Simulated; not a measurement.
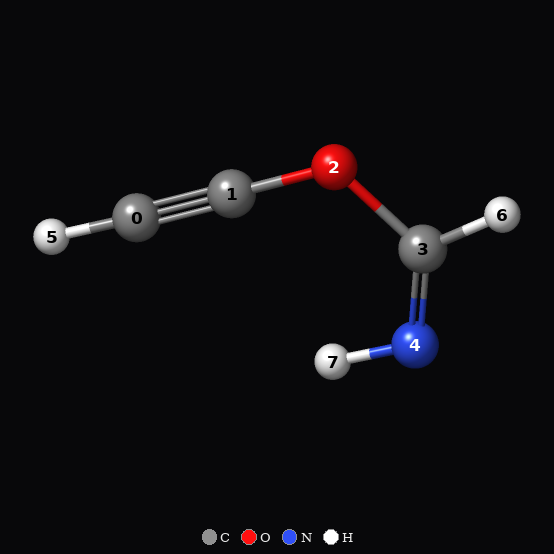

The structure as it stands in the input. Atoms are numbered from 0, in the order of the input.

The calculation was set up as follows.

```yaml
crystal:
  periodic: [false, false, false]
  atoms:
    - {symbol: C, position_ang: [-0.126829, 1.195217, 1.545031]}
    - {symbol: C, position_ang: [0.472162, 0.512819, 0.764172]}
    - {symbol: O, position_ang: [1.127390, -0.225233, -0.079015]}
    - {symbol: C, position_ang: [0.374673, -0.867101, -1.066339]}
    - {symbol: N, position_ang: [-0.855125, -0.817037, -1.236756]}
    - {symbol: H, position_ang: [-0.632197, 1.807642, 2.252101]}
    - {symbol: H, position_ang: [1.056796, -1.438887, -1.686144]}
    - {symbol: H, position_ang: [-1.324768, -0.224519, -0.548950]}
basis:
  gaussian: {orbitals: def2-SVP}
magnetization: {spin_polarized: true, initial_magnetization: 0}
hamiltonian: {xc: {name: revPBE}, dispersion: d4}
md: {timestep: 0.5 fs, n_steps: 30, ensemble: nvt_langevin, temperature: 1500, initial_velocities: maxwell_boltzmann, friction: 0.01, seed: 553}
```

It was started with:

```sh
dft run in.yaml --threads 2 --pin off --events-out ev --progress --plain --max-ram 4352MiB
```

What the program printed (its end):

```
mean field -6686.57245911 eV, -245.7270055508 hartree, gradient 1.6e-5 eV, S^2 0.000000; 1 other end points of the search recorded, 0 dependent functions left out
the calculation of the forces begins
reference -6686.57249391 eV, -245.7270068297 hartree; 18, 18 occupied and 67, 67 virtual orbitals, 963 factors
md step    30: t =    15.00 fs  T =   944.2 K  F+E_penalty+E_count = -6687.05011543 eV  E_kin = 0.976345 eV  (35 SCF iters, 3 dispersion substeps)
Total energy: -6687.05015023 eV, -245.7445603757 hartree
Atom 0 at    -0.296623     1.167310     1.641356 Å, force    -0.157595     0.528539     0.669926 eV/Å
Atom 1 at     0.293779     0.544929     0.764039 Å, force     1.249953    -0.536576    -0.281292 eV/Å
Atom 2 at     1.141911    -0.110955    -0.028844 Å, force    -1.152641    -0.189714    -0.153167 eV/Å
Atom 3 at     0.472059    -0.900919    -1.123779 Å, force     2.421934     1.775390     2.044548 eV/Å
Atom 4 at    -0.727503    -0.873822    -1.321374 Å, force    -4.111018     0.474992     0.750450 eV/Å
Atom 5 at    -0.670703     1.769250     2.491064 Å, force     0.037728    -0.533836    -0.835500 eV/Å
Atom 6 at     1.250610    -1.359338    -1.688350 Å, force     0.979455    -0.662709    -0.697409 eV/Å
Atom 7 at    -1.232321    -0.307331    -0.524171 Å, force     0.732185    -0.856087    -1.497557 eV/Å
Dipole moment:     0.039606     0.025190     0.082571 e Å
```

The calculation finished and met its thresholds.

The calculation behind this (8 atoms in its input) took 59 s on 2 threads of Arm Neoverse V1. The host was shared, so the time is rough. The program was a development build.
